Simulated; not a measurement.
**C2HGeSn (SMILES [CH]1=[C]2[Sn]=[Ge]12) (doublet): density, localisation and related maps**

```
atom    x (Å)    y (Å)    z (Å)
   C  -1.2661  -0.3081  -0.2554
   C  -0.1911  -0.0106   0.4281
  Ge  -0.7377   1.5552  -0.9583
  Sn   1.3870   1.4487   0.8126
   H  -2.0476  -1.0558  -0.4307
```

Geometry: PBE-D3(BJ)/def2-SVP; core potentials replace the inner electrons of Sn.

Theory: isolated molecule in a Gaussian basis; Kohn-Sham density functional theory, functional PBE0.

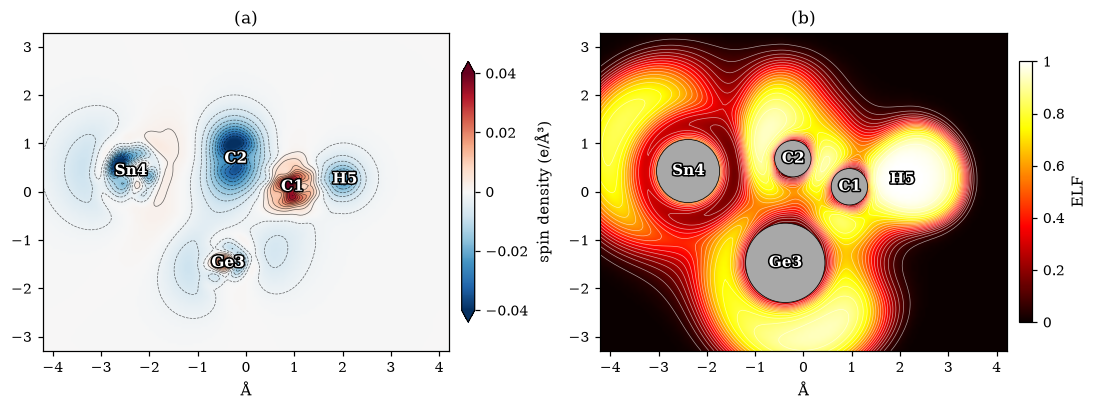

Figure 1. (a) spin density (α minus β); (b) electron localisation function on the molecular plane. Grey discs cover the atomic cores in the ELF map.

Describe what can be read from this map.

- Atoms in the plane: C, Ge, Sn and H.
- C–C (1.31 Å): the ELF peaks at about 0.90 between the atoms (a short, multiple covalent bond).
- C–Ge (2.06 Å): the ELF peaks at about 0.75 in the valence shell of C, 0.7 Å from its nucleus, and is about 0.50 at the midpoint.
- C–Sn (2.18 Å): the ELF peaks at about 0.90 in the valence shell of C, 0.7 Å from its nucleus, and drops to about 0.15 between the two atoms.
- Sn–Ge (2.77 Å): the ELF is about 0.55 at the midpoint.
- C–H (1.10 Å): the ELF climbs to about 1 towards the hydrogen, as it does in any bond to H; a covalent bond by its length.
- The unpaired spin (1 electron) lies mostly on Sn4 (about 0.7), Ge3 (about 0.2) and C1 (about 0.2), in electrons by Hirshfeld's partition.

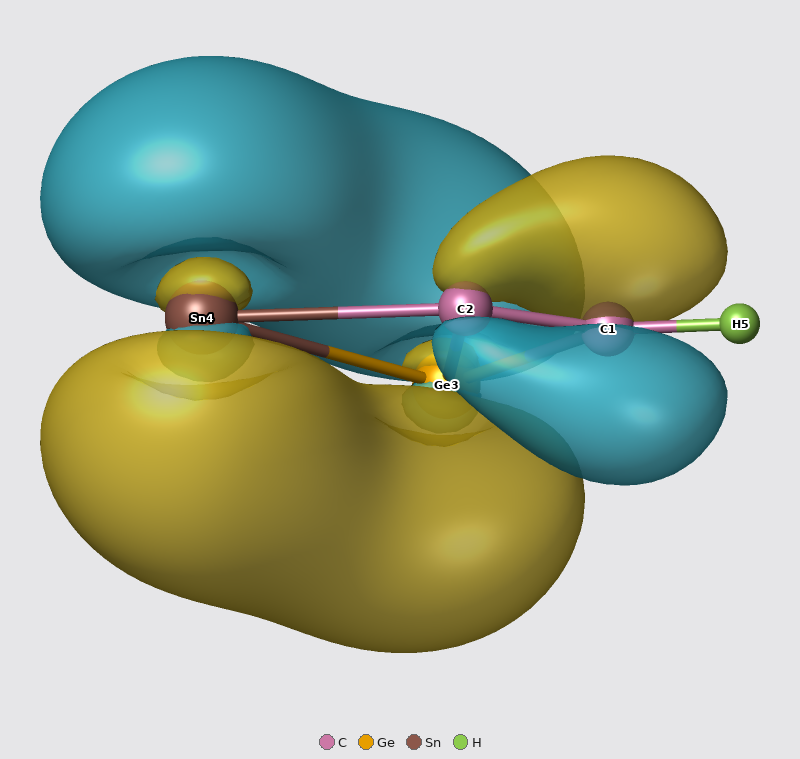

Figure 2. The LUMO (β) at ±0.08 Å⁻³ᐟ² (yellow and cyan are the two phases), seen from one side.

Where does this orbital lie, and at what energy?

It lies mainly on Ge3 (about 40 %), Sn4 (about 40 %) and C1 (about 10 %); it changes sign across the molecular plane (π type); π-bonding across Ge3–Sn4. Its energy is −2.63 eV.

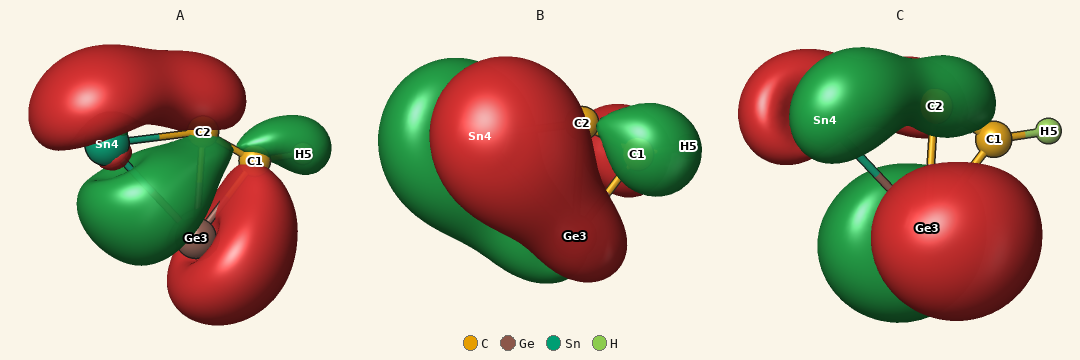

Figure 3. Three frontier orbitals at ±0.08 Å⁻³ᐟ² (green and red are the two phases), in no order.

Which picture is the HOMO−1, the HOMO and the LUMO? All are α orbitals.

A is the HOMO−1 (α) (−6.27 eV). It lies mainly on Ge3 (about 40 %), Sn4 (about 30 %), C2 (about 15 %) and C1 (about 10 %); it is symmetric in the molecular plane (an in-plane orbital: σ, lone-pair or in-plane π type). B is the HOMO (α) (−4.89 eV). It lies mainly on Sn4 (about 65 %), Ge3 (about 20 %) and C1 (about 10 %); it changes sign across the molecular plane (π type); π-antibonding (a node) across C1–Ge3. C is the LUMO (α) (−2.39 eV). By Hirshfeld shares it lies mainly on Ge3 (about 65 %), Sn4 (about 20 %) and C2 (about 10 %); it changes sign across the molecular plane (π type); π-bonding across C2–Sn4; π-antibonding (a node) across Ge3–Sn4.

What is the gap between the highest occupied and lowest empty α orbitals?

2.50 eV between the orbital energies.

The run behind this (5 atoms in its input) needed 15 s (wall time) on 2 threads of Arm Neoverse V2. The command was `dft run input.yaml --threads 2 --pin off --max-ram 4350MiB --events-out events.jsonl --progress --plain --runs-dir runs`. The host was shared, and the program was a development build.
